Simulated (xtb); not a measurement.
Frequency calculation, with input and output: C2H10AsNSi (part 1 of 2)

C2H10AsNSi, SMILES C[As](C)[SiH2]N, computed with GFN2-xTB (xtb 6.7.1).

The geometry was optimised with GFN2-xTB.

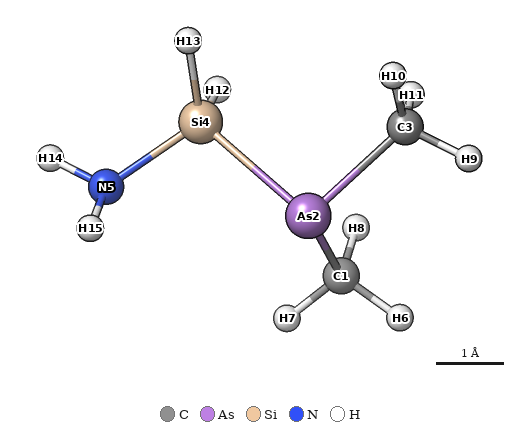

Figure 1. The input geometry (ball-and-stick view, seen at a tilt; atoms are numbered from 1 in the order of the input). Bond lengths as drawn: As–C 1.98 Å, As–Si 2.33 Å, C–H 1.09 Å, H–N 1.01 Å, H–Si 1.47 to 1.48 Å and N–Si 1.73 Å.

### Input file (geom.xyz)
```
15
start
C     -1.59418    -0.60026     0.86072
As    -0.17726     0.77714     0.86127
C      1.17893    -0.28608     1.82682
Si     0.64674     0.31805    -1.26717
N     -0.43616     1.10808    -2.35810
H     -2.04201    -0.68263     1.85230
H     -2.38004    -0.32800     0.15767
H     -1.19814    -1.57508     0.57913
H      0.90854    -0.37540     2.87993
H      2.15260     0.19985     1.77207
H      1.26800    -1.28849     1.40915
H      0.60737    -1.09095    -1.69460
H      2.06228     0.73129    -1.40844
H     -0.24576     1.05528    -3.34567
H     -0.75089     2.03718    -2.12507
```

### File input.inp
```
$chrg 0
$spin 0
$hess
   step=0.1
$end
```

Hardware: 1 thread of Intel Xeon @ 2.70GHz, 189 GiB of memory available, shared host.

Run as:
```bash
xtb -I input.inp --gfn 2 --hess --parallel 1 -- geom.xyz > run.log
```

### The program's output
```
* xtb version 6.7.1
   ID    Z sym.   atoms
    1    6 C      1, 3
    2   33 As     2
    3   14 Si     4
    4    7 N      5
    5    1 H      6-15

           -------------------------------------------------
          |                Calculation Setup                |
           -------------------------------------------------

          program call               : xtb -I input.inp --gfn 2 --hess --parallel 1 -- geom.xyz
          coordinate file            : geom.xyz
          omp threads                :                     1

           -------------------------------------------------
          |                 G F N 2 - x T B                 |
           -------------------------------------------------

      * Hamiltonian:
        H0-scaling (s, p, d)           1.850000    2.230000    2.230000
        zeta-weighting                 0.500000
      * Dispersion:
        s8                             2.700000
        a1                             0.520000
        a2                             5.000000
        s9                             5.000000
      * Repulsion:
        kExp                           1.500000    1.000000
        rExp                           1.000000
      * Coulomb:
        alpha                          2.000000
        third order                    shell-resolved
        anisotropic                    true
        a3                             3.000000
        a5                             4.000000
        cn-shift                       1.200000
        cn-exp                         4.000000
        max-rad                        5.000000

          ...................................................
          :                      SETUP                      :
          :.................................................:
          :  # basis functions                  42          :
          :  # atomic orbitals                  40          :
          :  # shells                           22          :
          :  # electrons                        32          :
          :  max. iterations                   250          :
          :  Hamiltonian                  GFN2-xTB          :
          :  restarted?                      false          :
          :  GBSA solvation                  false          :
          :  PC potential                    false          :
          :  electronic temp.          300.0000000     K    :
          :  accuracy                    1.0000000          :
          :  -> integral cutoff          0.2500000E+02      :
          :  -> integral neglect         0.1000000E-07      :
          :  -> SCF convergence          0.1000000E-05 Eh   :
          :  -> wf. convergence          0.1000000E-03 e    :
          :  Broyden damping             0.4000000          :
          :  net charge                          0          :
          :  unpaired electrons                  0          :
          ...................................................

 iter      E             dE          RMSdq      gap      omega  full diag
   1    -16.4780244 -0.164780E+02  0.614E+00    4.78       0.0  T
   2    -16.5639234 -0.858990E-01  0.403E+00    4.15       1.0  T
   3    -16.5896245 -0.257011E-01  0.254E+00    4.70       1.0  T
   4    -16.5922997 -0.267520E-02  0.109E+00    4.63       1.0  T
   5    -16.5928889 -0.589228E-03  0.849E-01    4.70       1.0  T
   6    -16.5931413 -0.252421E-03  0.468E-01    4.70       1.0  T
   7    -16.5935425 -0.401184E-03  0.111E-01    4.66       1.0  T
   8    -16.5935412  0.129467E-05  0.652E-02    4.67       1.0  T
   9    -16.5935483 -0.713294E-05  0.233E-02    4.66       1.1  T
  10    -16.5935496 -0.130455E-05  0.115E-02    4.66       2.2  T
  11    -16.5935500 -0.309053E-06  0.385E-03    4.66       6.7  T
  12    -16.5935500 -0.725158E-07  0.137E-03    4.66      18.8  T
  13    -16.5935500 -0.906138E-08  0.905E-04    4.66      28.5  T
  14    -16.5935500 -0.162359E-08  0.225E-04    4.66     114.6  T

   *** convergence criteria satisfied after 14 iterations ***

         #    Occupation            Energy/Eh            Energy/eV
      -------------------------------------------------------------
         1        2.0000           -0.7106992             -19.3391
       ...           ...                  ...                  ...
        10        2.0000           -0.4606478             -12.5349
        11        2.0000           -0.4531435             -12.3307
        12        2.0000           -0.4201393             -11.4326
        13        2.0000           -0.4099279             -11.1547
        14        2.0000           -0.3892100             -10.5909
        15        2.0000           -0.3833700             -10.4320
        16        2.0000           -0.3459050              -9.4126 (HOMO)
        17                         -0.1746605              -4.7528 (LUMO)
        18                         -0.1661500              -4.5212
        19                         -0.1438546              -3.9145
        20                         -0.0993499              -2.7034
        21                         -0.0753065              -2.0492
       ...                                ...                  ...
        40                          1.3099044              35.6443
      -------------------------------------------------------------
                  HL-Gap            0.1712445 Eh            4.6598 eV
             Fermi-level           -0.2602827 Eh           -7.0827 eV

 SCC (total)                   0 d,  0 h,  0 min,  0.017 sec
 SCC setup                      ...        0 min,  0.000 sec (  0.768%)
 Dispersion                     ...        0 min,  0.000 sec (  0.574%)
 classical contributions        ...        0 min,  0.000 sec (  0.181%)
 integral evaluation            ...        0 min,  0.002 sec ( 14.383%)
 iterations                     ...        0 min,  0.009 sec ( 53.263%)
 molecular gradient             ...        0 min,  0.005 sec ( 29.838%)
 printout                       ...        0 min,  0.000 sec (  0.915%)

         :::::::::::::::::::::::::::::::::::::::::::::::::::::
         ::                     SUMMARY                     ::
         :::::::::::::::::::::::::::::::::::::::::::::::::::::
         :: total energy             -16.406012830680 Eh    ::
         :: gradient norm              0.000035154720 Eh/a0 ::
         :: HOMO-LUMO gap              4.659799754719 eV    ::
         ::.................................................::
         :: SCC energy               -16.593517706247 Eh    ::
         :: -> isotropic ES            0.027507315232 Eh    ::
         :: -> anisotropic ES          0.004733272368 Eh    ::
         :: -> anisotropic XC          0.005819889906 Eh    ::
         :: -> dispersion             -0.010366826861 Eh    ::
         :: repulsion energy           0.187504875566 Eh    ::
         :: add. restraining           0.000000000000 Eh    ::
         :: total charge               0.000000000000 e     ::
         :::::::::::::::::::::::::::::::::::::::::::::::::::::

           -------------------------------------------------
          |                Numerical Hessian                |
           -------------------------------------------------
step length          :   0.10000
SCC accuracy         :   0.30000
Hessian scale factor :   1.00000
frozen atoms in %    :   0.00000    0
RMS gradient         :   0.00004
estimated CPU  time      0.02 min

writing file <hessian>.

 projected vibrational frequencies (cm⁻¹)
eigval :       -0.00    -0.00     0.00     0.00     0.00     0.00
eigval :        5.96    88.48   124.03   151.16   163.00   188.46
eigval :      211.88   222.70   366.27   435.29   539.34   567.83
eigval :      571.37   581.48   684.51   756.51   807.76   819.69
eigval :      825.13   839.47   848.57   881.51  1306.60  1317.90
eigval :     1457.54  1463.41  1467.80  1474.72  1528.47  2100.29
eigval :     2182.67  2981.66  2988.71  2990.69  2994.60  3000.15
eigval :     3003.41  3485.16  3529.39
           -------------------------------------------------
          |                Property Printout                |
           -------------------------------------------------

    * Orbital Energies and Occupations

         #    Occupation            Energy/Eh            Energy/eV
      -------------------------------------------------------------
         1        2.0000           -0.7106990             -19.3391
       ...           ...                  ...                  ...
         4        2.0000           -0.5715718             -15.5533
         5        2.0000           -0.5509061             -14.9909
         6        2.0000           -0.5093099             -13.8590
         7        2.0000           -0.4738606             -12.8944
         8        2.0000           -0.4704359             -12.8012
         9        2.0000           -0.4629594             -12.5978
        10        2.0000           -0.4606472             -12.5348
        11        2.0000           -0.4531431             -12.3307
        12        2.0000           -0.4201390             -11.4326
        13        2.0000           -0.4099278             -11.1547
        14        2.0000           -0.3892101             -10.5909
        15        2.0000           -0.3833697             -10.4320
        16        2.0000           -0.3459053              -9.4126 (HOMO)
        17                         -0.1746598              -4.7527 (LUMO)
        18                         -0.1661497              -4.5212
        19                         -0.1438543              -3.9145
        20                         -0.0993498              -2.7034
        21                         -0.0753065              -2.0492
        22                         -0.0122908              -0.3344
        23                         -0.0058233              -0.1585
        24                          0.0707694               1.9257
        25                          0.1195172               3.2522
        26                          0.1477662               4.0209
        27                          0.1600727               4.3558
       ...                                ...                  ...
        40                          1.3099043              35.6443
      -------------------------------------------------------------
                  HL-Gap            0.1712455 Eh            4.6598 eV
             Fermi-level           -0.2602825 Eh           -7.0826 eV

     #   Z          covCN         q      C6AA      α(0)
     1   6 C        3.692    -0.135    23.293     6.906
     2  33 As       2.765    -0.027   215.297    26.900
     3   6 C        3.692    -0.137    23.341     6.913
     4  14 Si       3.575     0.457    99.588    19.191
     5   7 N        2.541    -0.421    30.985     8.267
     6   1 H        0.925     0.034     2.530     2.487
     7   1 H        0.925     0.037     2.489     2.467
     8   1 H        0.925     0.032     2.562     2.503
     9   1 H        0.925     0.035     2.512     2.479
    10   1 H        0.925     0.030     2.590     2.517
    11   1 H        0.925     0.028     2.618     2.530
    12   1 H        0.916    -0.104     5.699     3.734
    13   1 H        0.913    -0.117     6.183     3.889
    14   1 H        0.861     0.138     1.485     1.909
    15   1 H        0.861     0.150     1.400     1.853

 Mol. C6AA /au·bohr⁶  :       3176.581110
 Mol. C8AA /au·bohr⁸  :     120783.305573
 Mol. α(0) /au        :         94.545326

Wiberg/Mayer (AO) data.
largest (>0.10) Wiberg bond orders for each atom

 ---------------------------------------------------------------------------
     #   Z sym  total        # sym  WBO       # sym  WBO       # sym  WBO
```

The xtb run behind this (15 atoms in its input) took 0.85 s of wall time on one thread of Intel Xeon at 2.7 GHz. The machine was shared with other jobs, which can slow a run.
